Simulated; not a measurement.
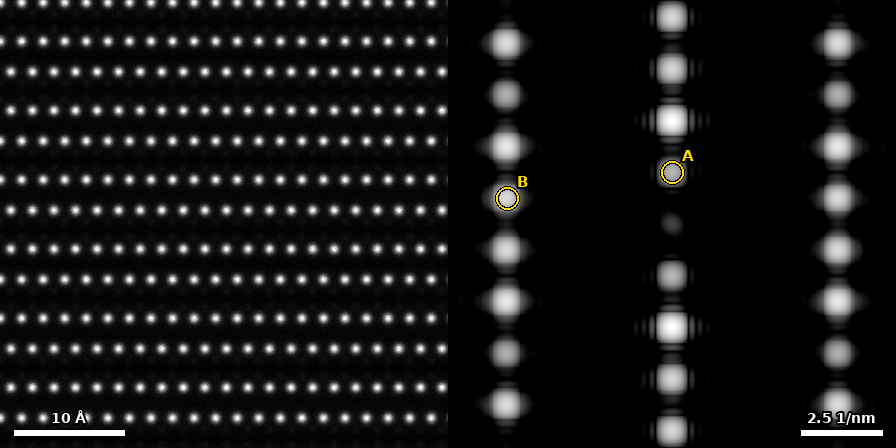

HAADF-like image of RaSi (Cmcm, No. 63) along [201]. The image is simulated as a sum over atoms of Z^1.7, blurred by a 0.65 Å probe (no channelling). The probe carries 25 % of its weight in a tail 2.5 times as wide. Shot noise was added. Atomic positions: the end point of a relaxation at fixed volume with DFT PBE, scalar-relativistic, plane waves, PAW; the starting structure was generated, so it need not be a known form of this composition.

The right panel is the modulus of the image's Fourier transform on a logarithmic scale.

a = 5.191 Å, b = 12.559 Å, c = 4.220 Å, α = 90.00°, β = 90.00°, γ = 90.00°

**Index the marked spots and give their plane spacings (the zone axis points at the viewer; indices equivalent by symmetry, or all signs reversed, are as good).**

A: (020), d = 6.28 Å; B: (-1 1 2), d = 1.93 Å. A and B enclose 81°, and every spot obeys the zone law hu + kv + lw = 0 for [201].

Cost: the PBE fixed-volume relaxation behind this (4 atoms in its input) took 1.7 min of wall time on 2 threads (processor not recorded). The program was a development build.
